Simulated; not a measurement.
# Molecular dynamics, with input and output: Ge2H4ClF (part 1 of 5)

System: Ge2H4ClF.
Method: RHF/def2-SVP.

It belongs to a series of runs on one base structure; here: dynamics from the last frame of an earlier run.

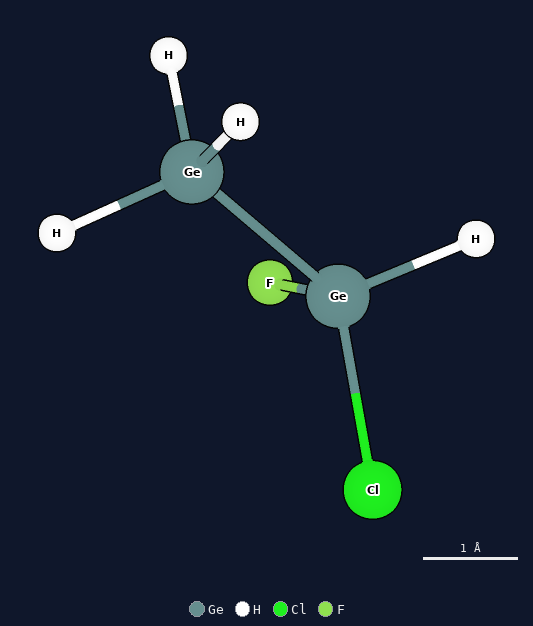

Fig. 1: The starting structure (ball-and-stick view, seen at a tilt). Sticks mark near contacts.

## Input
```yaml
crystal:
  periodic: [false, false, false]
  atoms:
    - { symbol: Ge, position_ang: [0.09832, 0.07172, 0.046334] }
    - { symbol: Ge, position_ang: [-0.093308, -0.033993, 2.477251] }
    - { symbol: H, position_ang: [-1.501503, -0.514936, 2.742949] }
    - { symbol: H, position_ang: [0.855157, -1.104258, 3.194475] }
    - { symbol: H, position_ang: [0.056188, 1.392643, 3.315919] }
    - { symbol: Cl, position_ang: [1.986553, 0.229593, -0.952365] }
    - { symbol: H, position_ang: [-0.727713, 1.284846, -0.590253] }
    - { symbol: F, position_ang: [-0.604868, -1.401945, -0.342119] }
basis:
  gaussian: { orbitals: def2-SVP }
hamiltonian:
  xc: hf
md:
  timestep: 1.0
  n_steps: 250
  ensemble: nvt_langevin
  temperature: 100.0
  initial_velocities: maxwell_boltzmann
  seed: 47719
  friction: 0.001
```

Command:
```bash
dft run input.yaml --threads 2 --pin off --max-ram 3072MiB --backend cpu --events-out ev --progress --plain --runs-dir out
```

## What the program printed
```
Engine: dft, aarch64-unknown-linux-gnu
Functional definition: HF
  exchange = exact_x
  correlation = 0
1206 factors; integrals over basis functions are off by at most 2.9e-4 eV
mean field evaluation 1: about -128199.1853 eV, gradient 3.0e1 eV
mean field evaluation 2: about -128199.2175 eV, gradient 3.0e1 eV
mean field evaluation 4: about -128201.3628 eV, gradient 2.4e0 eV
mean field evaluation 8: about -128201.3937 eV, gradient 1.1e-4 eV
mean field -128201.39370115 eV, -4711.3143204915 hartree, gradient 2.8e-5 eV, S^2 0.000000; 0 other end points of the search recorded, 0 dependent functions left out
the calculation of the forces begins
reference -128201.39370115 eV, -4711.3143204915 hartree; 47, 47 occupied and 69, 69 virtual orbitals, 1206 factors
md step     0: t =     0.00 fs  T =    87.5 K  F+E_penalty+E_count = -128201.39370115 eV  E_kin = 0.090482 eV  (34 SCF iters)
these checks for a lower state are left out or cut short: starts, cluster_reference, orbital_swaps, neighbouring_geometries, increment
1206 factors; integrals over basis functions are off by at most 2.9e-4 eV
mean field evaluation 16: about -128201.4057 eV, gradient 2.6e-3 eV
mean field -128201.40574662 eV, -4711.3147631544 hartree, gradient 3.5e-5 eV, S^2 0.000000; 0 other end points of the search recorded, 0 dependent functions left out
the calculation of the forces begins
reference -128201.40574662 eV, -4711.3147631544 hartree; 47, 47 occupied and 69, 69 virtual orbitals, 1206 factors
md step     1: t =     1.00 fs  T =    97.5 K  F+E_penalty+E_count = -128201.40574662 eV  E_kin = 0.100809 eV  (35 SCF iters)
[... from here on the SCF iterations and repeated set-up lines of each step are left out, up to the last step ...]
md step     2: t =     2.00 fs  T =   154.5 K  F+E_penalty+E_count = -128201.46923094 eV  E_kin = 0.159753 eV  (34 SCF iters)
md step     3: t =     3.00 fs  T =   228.0 K  F+E_penalty+E_count = -128201.55050798 eV  E_kin = 0.235819 eV  (33 SCF iters)
md step     4: t =     4.00 fs  T =   271.7 K  F+E_penalty+E_count = -128201.60406413 eV  E_kin = 0.280915 eV  (33 SCF iters)
md step     5: t =     5.00 fs  T =   261.3 K  F+E_penalty+E_count = -128201.59732768 eV  E_kin = 0.270210 eV  (33 SCF iters)
md step     6: t =     6.00 fs  T =   205.5 K  F+E_penalty+E_count = -128201.53697880 eV  E_kin = 0.212553 eV  (33 SCF iters)
md step     7: t =     7.00 fs  T =   153.0 K  F+E_penalty+E_count = -128201.47764754 eV  E_kin = 0.158238 eV  (34 SCF iters)
md step     8: t =     8.00 fs  T =   155.3 K  F+E_penalty+E_count = -128201.48269855 eV  E_kin = 0.160626 eV  (34 SCF iters)
md step     9: t =     9.00 fs  T =   228.4 K  F+E_penalty+E_count = -128201.56192152 eV  E_kin = 0.236143 eV  (34 SCF iters)
md step    10: t =    10.00 fs  T =   314.1 K  F+E_penalty+E_count = -128201.65560730 eV  E_kin = 0.324792 eV  (34 SCF iters)
md step    11: t =    11.00 fs  T =   350.8 K  F+E_penalty+E_count = -128201.69398175 eV  E_kin = 0.362735 eV  (33 SCF iters)
md step    12: t =    12.00 fs  T =   314.2 K  F+E_penalty+E_count = -128201.65941360 eV  E_kin = 0.324859 eV  (33 SCF iters)
md step    13: t =    13.00 fs  T =   244.5 K  F+E_penalty+E_count = -128201.58384866 eV  E_kin = 0.252857 eV  (34 SCF iters)
md step    14: t =    14.00 fs  T =   178.0 K  F+E_penalty+E_count = -128201.51468791 eV  E_kin = 0.184073 eV  (35 SCF iters)
md step    15: t =    15.00 fs  T =   153.6 K  F+E_penalty+E_count = -128201.48829306 eV  E_kin = 0.158798 eV  (36 SCF iters)
md step    16: t =    16.00 fs  T =   173.3 K  F+E_penalty+E_count = -128201.51304230 eV  E_kin = 0.179242 eV  (35 SCF iters)
md step    17: t =    17.00 fs  T =   229.1 K  F+E_penalty+E_count = -128201.57154036 eV  E_kin = 0.236951 eV  (35 SCF iters)
md step    18: t =    18.00 fs  T =   278.1 K  F+E_penalty+E_count = -128201.62702259 eV  E_kin = 0.287575 eV  (34 SCF iters)
md step    19: t =    19.00 fs  T =   287.9 K  F+E_penalty+E_count = -128201.63944987 eV  E_kin = 0.297740 eV  (35 SCF iters)
md step    20: t =    20.00 fs  T =   244.6 K  F+E_penalty+E_count = -128201.59053787 eV  E_kin = 0.252928 eV  (34 SCF iters)
md step    21: t =    21.00 fs  T =   163.7 K  F+E_penalty+E_count = -128201.50214782 eV  E_kin = 0.169242 eV  (35 SCF iters)
md step    22: t =    22.00 fs  T =   104.9 K  F+E_penalty+E_count = -128201.43579570 eV  E_kin = 0.108524 eV  (36 SCF iters)
md step    23: t =    23.00 fs  T =   113.0 K  F+E_penalty+E_count = -128201.44495250 eV  E_kin = 0.116804 eV  (36 SCF iters)
md step    24: t =    24.00 fs  T =   184.6 K  F+E_penalty+E_count = -128201.52126008 eV  E_kin = 0.190937 eV  (36 SCF iters)
md step    25: t =    25.00 fs  T =   255.9 K  F+E_penalty+E_count = -128201.59656981 eV  E_kin = 0.264671 eV  (35 SCF iters)
md step    26: t =    26.00 fs  T =   267.9 K  F+E_penalty+E_count = -128201.61324440 eV  E_kin = 0.277038 eV  (34 SCF iters)
md step    27: t =    27.00 fs  T =   233.4 K  F+E_penalty+E_count = -128201.57008817 eV  E_kin = 0.241304 eV  (34 SCF iters)
md step    28: t =    28.00 fs  T =   172.5 K  F+E_penalty+E_count = -128201.50434684 eV  E_kin = 0.178427 eV  (35 SCF iters)
md step    29: t =    29.00 fs  T =   133.3 K  F+E_penalty+E_count = -128201.46068276 eV  E_kin = 0.137801 eV  (36 SCF iters)
md step    30: t =    30.00 fs  T =   141.7 K  F+E_penalty+E_count = -128201.46583885 eV  E_kin = 0.146575 eV  (35 SCF iters)
md step    31: t =    31.00 fs  T =   196.2 K  F+E_penalty+E_count = -128201.52010775 eV  E_kin = 0.202929 eV  (35 SCF iters)
md step    32: t =    32.00 fs  T =   267.8 K  F+E_penalty+E_count = -128201.59805256 eV  E_kin = 0.276952 eV  (36 SCF iters)
md step    33: t =    33.00 fs  T =   322.8 K  F+E_penalty+E_count = -128201.66053839 eV  E_kin = 0.333806 eV  (34 SCF iters)
md step    34: t =    34.00 fs  T =   332.5 K  F+E_penalty+E_count = -128201.67548801 eV  E_kin = 0.343846 eV  (34 SCF iters)
md step    35: t =    35.00 fs  T =   291.7 K  F+E_penalty+E_count = -128201.63675589 eV  E_kin = 0.301683 eV  (34 SCF iters)
md step    36: t =    36.00 fs  T =   234.2 K  F+E_penalty+E_count = -128201.57306998 eV  E_kin = 0.242197 eV  (35 SCF iters)
md step    37: t =    37.00 fs  T =   195.3 K  F+E_penalty+E_count = -128201.53526545 eV  E_kin = 0.201926 eV  (36 SCF iters)
md step    38: t =    38.00 fs  T =   212.1 K  F+E_penalty+E_count = -128201.55854826 eV  E_kin = 0.219288 eV  (35 SCF iters)
md step    39: t =    39.00 fs  T =   271.8 K  F+E_penalty+E_count = -128201.62434129 eV  E_kin = 0.281078 eV  (36 SCF iters)
md step    40: t =    40.00 fs  T =   313.1 K  F+E_penalty+E_count = -128201.67340699 eV  E_kin = 0.323742 eV  (35 SCF iters)
md step    41: t =    41.00 fs  T =   304.7 K  F+E_penalty+E_count = -128201.66566773 eV  E_kin = 0.315117 eV  (34 SCF iters)
md step    42: t =    42.00 fs  T =   252.9 K  F+E_penalty+E_count = -128201.60881536 eV  E_kin = 0.261476 eV  (34 SCF iters)
md step    43: t =    43.00 fs  T =   188.5 K  F+E_penalty+E_count = -128201.54003475 eV  E_kin = 0.194958 eV  (34 SCF iters)
md step    44: t =    44.00 fs  T =   148.5 K  F+E_penalty+E_count = -128201.49757433 eV  E_kin = 0.153596 eV  (34 SCF iters)
md step    45: t =    45.00 fs  T =   150.5 K  F+E_penalty+E_count = -128201.50170117 eV  E_kin = 0.155616 eV  (35 SCF iters)
md step    46: t =    46.00 fs  T =   190.6 K  F+E_penalty+E_count = -128201.54646474 eV  E_kin = 0.197101 eV  (35 SCF iters)
md step    47: t =    47.00 fs  T =   239.3 K  F+E_penalty+E_count = -128201.60454613 eV  E_kin = 0.247446 eV  (33 SCF iters)
md step    48: t =    48.00 fs  T =   271.9 K  F+E_penalty+E_count = -128201.64122050 eV  E_kin = 0.281173 eV  (33 SCF iters)
md step    49: t =    49.00 fs  T =   257.3 K  F+E_penalty+E_count = -128201.63119542 eV  E_kin = 0.266094 eV  (33 SCF iters)
md step    50: t =    50.00 fs  T =   210.5 K  F+E_penalty+E_count = -128201.57996155 eV  E_kin = 0.217721 eV  (33 SCF iters)
md step    51: t =    51.00 fs  T =   158.8 K  F+E_penalty+E_count = -128201.52423527 eV  E_kin = 0.164199 eV  (34 SCF iters)
md step    52: t =    52.00 fs  T =   145.0 K  F+E_penalty+E_count = -128201.51091698 eV  E_kin = 0.149993 eV  (34 SCF iters)
md step    53: t =    53.00 fs  T =   186.6 K  F+E_penalty+E_count = -128201.55809513 eV  E_kin = 0.192999 eV  (34 SCF iters)
md step    54: t =    54.00 fs  T =   253.3 K  F+E_penalty+E_count = -128201.63144454 eV  E_kin = 0.261936 eV  (33 SCF iters)
md step    55: t =    55.00 fs  T =   291.8 K  F+E_penalty+E_count = -128201.67602339 eV  E_kin = 0.301714 eV  (34 SCF iters)
md step    56: t =    56.00 fs  T =   282.3 K  F+E_penalty+E_count = -128201.66533042 eV  E_kin = 0.291891 eV  (34 SCF iters)
md step    57: t =    57.00 fs  T =   239.1 K  F+E_penalty+E_count = -128201.61680642 eV  E_kin = 0.247201 eV  (33 SCF iters)
md step    58: t =    58.00 fs  T =   190.0 K  F+E_penalty+E_count = -128201.56802858 eV  E_kin = 0.196461 eV  (33 SCF iters)
md step    59: t =    59.00 fs  T =   176.1 K  F+E_penalty+E_count = -128201.55049281 eV  E_kin = 0.182053 eV  (34 SCF iters)
md step    60: t =    60.00 fs  T =   200.4 K  F+E_penalty+E_count = -128201.57637151 eV  E_kin = 0.207233 eV  (35 SCF iters)
md step    61: t =    61.00 fs  T =   256.2 K  F+E_penalty+E_count = -128201.63207280 eV  E_kin = 0.264902 eV  (35 SCF iters)
md step    62: t =    62.00 fs  T =   303.1 K  F+E_penalty+E_count = -128201.68377648 eV  E_kin = 0.313442 eV  (34 SCF iters)
md step    63: t =    63.00 fs  T =   315.0 K  F+E_penalty+E_count = -128201.69976993 eV  E_kin = 0.325691 eV  (34 SCF iters)
md step    64: t =    64.00 fs  T =   289.3 K  F+E_penalty+E_count = -128201.67034506 eV  E_kin = 0.299207 eV  (35 SCF iters)
md step    65: t =    65.00 fs  T =   237.2 K  F+E_penalty+E_count = -128201.61507719 eV  E_kin = 0.245292 eV  (35 SCF iters)
md step    66: t =    66.00 fs  T =   197.8 K  F+E_penalty+E_count = -128201.57253818 eV  E_kin = 0.204519 eV  (35 SCF iters)
md step    67: t =    67.00 fs  T =   199.8 K  F+E_penalty+E_count = -128201.57248198 eV  E_kin = 0.206630 eV  (35 SCF iters)
md step    68: t =    68.00 fs  T =   236.2 K  F+E_penalty+E_count = -128201.61190287 eV  E_kin = 0.244240 eV  (35 SCF iters)
md step    69: t =    69.00 fs  T =   276.3 K  F+E_penalty+E_count = -128201.65527624 eV  E_kin = 0.285754 eV  (35 SCF iters)
md step    70: t =    70.00 fs  T =   282.9 K  F+E_penalty+E_count = -128201.66323771 eV  E_kin = 0.292564 eV  (35 SCF iters)
md step    71: t =    71.00 fs  T =   249.0 K  F+E_penalty+E_count = -128201.62619916 eV  E_kin = 0.257525 eV  (35 SCF iters)
md step    72: t =    72.00 fs  T =   195.0 K  F+E_penalty+E_count = -128201.56712877 eV  E_kin = 0.201613 eV  (35 SCF iters)
md step    73: t =    73.00 fs  T =   149.1 K  F+E_penalty+E_count = -128201.51995699 eV  E_kin = 0.154138 eV  (35 SCF iters)
md step    74: t =    74.00 fs  T =   138.8 K  F+E_penalty+E_count = -128201.51032506 eV  E_kin = 0.143575 eV  (36 SCF iters)
md step    75: t =    75.00 fs  T =   168.4 K  F+E_penalty+E_count = -128201.54180395 eV  E_kin = 0.174131 eV  (35 SCF iters)
md step    76: t =    76.00 fs  T =   217.9 K  F+E_penalty+E_count = -128201.59509150 eV  E_kin = 0.225345 eV  (35 SCF iters)
md step    77: t =    77.00 fs  T =   261.1 K  F+E_penalty+E_count = -128201.64005103 eV  E_kin = 0.270029 eV  (35 SCF iters)
md step    78: t =    78.00 fs  T =   267.0 K  F+E_penalty+E_count = -128201.65455856 eV  E_kin = 0.276048 eV  (34 SCF iters)
md step    79: t =    79.00 fs  T =   254.5 K  F+E_penalty+E_count = -128201.63976309 eV  E_kin = 0.263191 eV  (36 SCF iters)
md step    80: t =    80.00 fs  T =   229.9 K  F+E_penalty+E_count = -128201.61616222 eV  E_kin = 0.237786 eV  (35 SCF iters)
md step    81: t =    81.00 fs  T =   223.2 K  F+E_penalty+E_count = -128201.61082955 eV  E_kin = 0.230818 eV  (35 SCF iters)
md step    82: t =    82.00 fs  T =   248.0 K  F+E_penalty+E_count = -128201.63941828 eV  E_kin = 0.256401 eV  (35 SCF iters)
md step    83: t =    83.00 fs  T =   297.2 K  F+E_penalty+E_count = -128201.69292972 eV  E_kin = 0.307347 eV  (35 SCF iters)
md step    84: t =    84.00 fs  T =   333.1 K  F+E_penalty+E_count = -128201.73783837 eV  E_kin = 0.344415 eV  (34 SCF iters)
md step    85: t =    85.00 fs  T =   341.8 K  F+E_penalty+E_count = -128201.74465445 eV  E_kin = 0.353417 eV  (34 SCF iters)
md step    86: t =    86.00 fs  T =   311.8 K  F+E_penalty+E_count = -128201.71093923 eV  E_kin = 0.322420 eV  (33 SCF iters)
md step    87: t =    87.00 fs  T =   268.6 K  F+E_penalty+E_count = -128201.65995148 eV  E_kin = 0.277793 eV  (35 SCF iters)
md step    88: t =    88.00 fs  T =   231.9 K  F+E_penalty+E_count = -128201.62152556 eV  E_kin = 0.239752 eV  (35 SCF iters)
md step    89: t =    89.00 fs  T =   225.2 K  F+E_penalty+E_count = -128201.61294191 eV  E_kin = 0.232845 eV  (35 SCF iters)
md step    90: t =    90.00 fs  T =   241.2 K  F+E_penalty+E_count = -128201.62958572 eV  E_kin = 0.249421 eV  (35 SCF iters)
md step    91: t =    91.00 fs  T =   261.1 K  F+E_penalty+E_count = -128201.65102519 eV  E_kin = 0.270006 eV  (35 SCF iters)
md step    92: t =    92.00 fs  T =   265.9 K  F+E_penalty+E_count = -128201.65550803 eV  E_kin = 0.275006 eV  (33 SCF iters)
md step    93: t =    93.00 fs  T =   243.2 K  F+E_penalty+E_count = -128201.63451021 eV  E_kin = 0.251470 eV  (33 SCF iters)
md step    94: t =    94.00 fs  T =   211.2 K  F+E_penalty+E_count = -128201.59932858 eV  E_kin = 0.218378 eV  (33 SCF iters)
md step    95: t =    95.00 fs  T =   186.4 K  F+E_penalty+E_count = -128201.57144048 eV  E_kin = 0.192720 eV  (34 SCF iters)
md step    96: t =    96.00 fs  T =   186.3 K  F+E_penalty+E_count = -128201.56855119 eV  E_kin = 0.192629 eV  (34 SCF iters)
md step    97: t =    97.00 fs  T =   217.8 K  F+E_penalty+E_count = -128201.59853412 eV  E_kin = 0.225268 eV  (35 SCF iters)
md step    98: t =    98.00 fs  T =   260.7 K  F+E_penalty+E_count = -128201.64902988 eV  E_kin = 0.269610 eV  (34 SCF iters)
md step    99: t =    99.00 fs  T =   296.5 K  F+E_penalty+E_count = -128201.68927044 eV  E_kin = 0.306639 eV  (33 SCF iters)
md step   100: t =   100.00 fs  T =   308.3 K  F+E_penalty+E_count = -128201.69746476 eV  E_kin = 0.318852 eV  (34 SCF iters)
md step   101: t =   101.00 fs  T =   289.3 K  F+E_penalty+E_count = -128201.67578315 eV  E_kin = 0.299182 eV  (33 SCF iters)
md step   102: t =   102.00 fs  T =   262.9 K  F+E_penalty+E_count = -128201.64583430 eV  E_kin = 0.271834 eV  (34 SCF iters)
md step   103: t =   103.00 fs  T =   255.6 K  F+E_penalty+E_count = -128201.63243308 eV  E_kin = 0.264326 eV  (35 SCF iters)
md step   104: t =   104.00 fs  T =   269.4 K  F+E_penalty+E_count = -128201.64671596 eV  E_kin = 0.278543 eV  (36 SCF iters)
md step   105: t =   105.00 fs  T =   300.6 K  F+E_penalty+E_count = -128201.67836966 eV  E_kin = 0.310878 eV  (36 SCF iters)
md step   106: t =   106.00 fs  T =   322.1 K  F+E_penalty+E_count = -128201.70256520 eV  E_kin = 0.333109 eV  (34 SCF iters)
md step   107: t =   107.00 fs  T =   317.4 K  F+E_penalty+E_count = -128201.69887581 eV  E_kin = 0.328241 eV  (35 SCF iters)
md step   108: t =   108.00 fs  T =   289.6 K  F+E_penalty+E_count = -128201.66711112 eV  E_kin = 0.299441 eV  (35 SCF iters)
md step   109: t =   109.00 fs  T =   246.6 K  F+E_penalty+E_count = -128201.62300808 eV  E_kin = 0.254965 eV  (35 SCF iters)
md step   110: t =   110.00 fs  T =   211.6 K  F+E_penalty+E_count = -128201.58617970 eV  E_kin = 0.218852 eV  (36 SCF iters)
md step   111: t =   111.00 fs  T =   192.5 K  F+E_penalty+E_count = -128201.56813376 eV  E_kin = 0.199041 eV  (36 SCF iters)
md step   112: t =   112.00 fs  T =   202.1 K  F+E_penalty+E_count = -128201.57497287 eV  E_kin = 0.208938 eV  (35 SCF iters)
md step   113: t =   113.00 fs  T =   222.7 K  F+E_penalty+E_count = -128201.59791928 eV  E_kin = 0.230308 eV  (36 SCF iters)
md step   114: t =   114.00 fs  T =   236.5 K  F+E_penalty+E_count = -128201.61220391 eV  E_kin = 0.244590 eV  (35 SCF iters)
md step   115: t =   115.00 fs  T =   228.6 K  F+E_penalty+E_count = -128201.60153587 eV  E_kin = 0.236417 eV  (34 SCF iters)
md step   116: t =   116.00 fs  T =   204.5 K  F+E_penalty+E_count = -128201.57393623 eV  E_kin = 0.211425 eV  (36 SCF iters)
md step   117: t =   117.00 fs  T =   187.8 K  F+E_penalty+E_count = -128201.55260030 eV  E_kin = 0.194175 eV  (36 SCF iters)
md step   118: t =   118.00 fs  T =   194.3 K  F+E_penalty+E_count = -128201.55769227 eV  E_kin = 0.200889 eV  (36 SCF iters)
md step   119: t =   119.00 fs  T =   225.7 K  F+E_penalty+E_count = -128201.59189344 eV  E_kin = 0.233391 eV  (35 SCF iters)
md step   120: t =   120.00 fs  T =   266.5 K  F+E_penalty+E_count = -128201.63725870 eV  E_kin = 0.275602 eV  (36 SCF iters)
md step   121: t =   121.00 fs  T =   295.7 K  F+E_penalty+E_count = -128201.66882607 eV  E_kin = 0.305813 eV  (36 SCF iters)
md step   122: t =   122.00 fs  T =   298.5 K  F+E_penalty+E_count = -128201.67488282 eV  E_kin = 0.308714 eV  (36 SCF iters)
md step   123: t =   123.00 fs  T =   291.3 K  F+E_penalty+E_count = -128201.66444354 eV  E_kin = 0.301195 eV  (36 SCF iters)
md step   124: t =   124.00 fs  T =   275.1 K  F+E_penalty+E_count = -128201.65281891 eV  E_kin = 0.284509 eV  (36 SCF iters)
md step   125: t =   125.00 fs  T =   275.9 K  F+E_penalty+E_count = -128201.64736150 eV  E_kin = 0.285303 eV  (36 SCF iters)
md step   126: t =   126.00 fs  T =   273.3 K  F+E_penalty+E_count = -128201.64770944 eV  E_kin = 0.282597 eV  (36 SCF iters)
md step   127: t =   127.00 fs  T =   283.5 K  F+E_penalty+E_count = -128201.65702924 eV  E_kin = 0.293172 eV  (35 SCF iters)
md step   128: t =   128.00 fs  T =   295.9 K  F+E_penalty+E_count = -128201.67066161 eV  E_kin = 0.305964 eV  (35 SCF iters)
md step   129: t =   129.00 fs  T =   294.3 K  F+E_penalty+E_count = -128201.67230412 eV  E_kin = 0.304317 eV  (35 SCF iters)
md step   130: t =   130.00 fs  T =   271.7 K  F+E_penalty+E_count = -128201.65239468 eV  E_kin = 0.281002 eV  (35 SCF iters)
md step   131: t =   131.00 fs  T =   240.7 K  F+E_penalty+E_count = -128201.62025720 eV  E_kin = 0.248895 eV  (34 SCF iters)
md step   132: t =   132.00 fs  T =   217.3 K  F+E_penalty+E_count = -128201.59528938 eV  E_kin = 0.224671 eV  (34 SCF iters)
md step   133: t =   133.00 fs  T =   213.8 K  F+E_penalty+E_count = -128201.59078128 eV  E_kin = 0.221089 eV  (34 SCF iters)
md step   134: t =   134.00 fs  T =   223.6 K  F+E_penalty+E_count = -128201.60402335 eV  E_kin = 0.231219 eV  (34 SCF iters)
md step   135: t =   135.00 fs  T =   235.5 K  F+E_penalty+E_count = -128201.61827686 eV  E_kin = 0.243507 eV  (34 SCF iters)
md step   136: t =   136.00 fs  T =   234.1 K  F+E_penalty+E_count = -128201.61834949 eV  E_kin = 0.242051 eV  (33 SCF iters)
md step   137: t =   137.00 fs  T =   218.6 K  F+E_penalty+E_count = -128201.60610943 eV  E_kin = 0.226080 eV  (33 SCF iters)
md step   138: t =   138.00 fs  T =   208.4 K  F+E_penalty+E_count = -128201.59651831 eV  E_kin = 0.215497 eV  (33 SCF iters)
```

Run time: the run behind this (8 atoms in its input) took 9 min (wall time) on 2 threads of Arm Neoverse V1, with a peak memory of 0.29 GiB. The host was shared with other jobs. The program was a development build.
